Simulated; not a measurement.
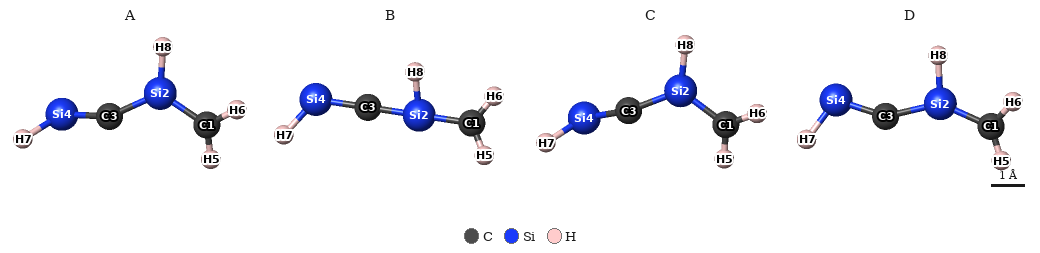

4 geometries from one relaxation of C₂H₄Si₂, in shuffled order. The picture is a ball-and-stick view, seen at a tilt.



All numbers below come from RKS PBE-D4/def2-SVP. Settings: force threshold 0.03 eV/Å; at most 250 steps.

### Order the frames from highest to lowest energy.

B, D, A, C. They are steps 0, 3, 6, 11, at +54.7 kcal/mol, +9.30 kcal/mol, +2.07 kcal/mol relative to the last. The largest move after the best rigid fit is that of H8, 0.92 Å. By element the largest moves are H 0.92 Å, Si 0.78 Å, C 0.20 Å. Some distances before and after: Si2–C3 1.648 → 1.784 Å, Si2–H8 1.420 → 1.497 Å, C1–Si2 1.689 → 1.745 Å, Si4–H7 1.481 → 1.512 Å. Bond angles that change, for instance: C1–Si2–C3 180.0° → 122.2°, C3–Si2–H8 81.4° → 119.2°, Si2–C3–Si4 179.9° → 158.5°. After 10 accepted moves (11 points after the start) the energy has fallen by 54.7 kcal/mol. Largest force component: 2.9 eV/Å at the start, 0.028 eV/Å at the end. The line search rejected the trial step at point 9 of the run, counted from 0. Cost: 16 s on 2 threads of Arm Neoverse V2 (shared host).
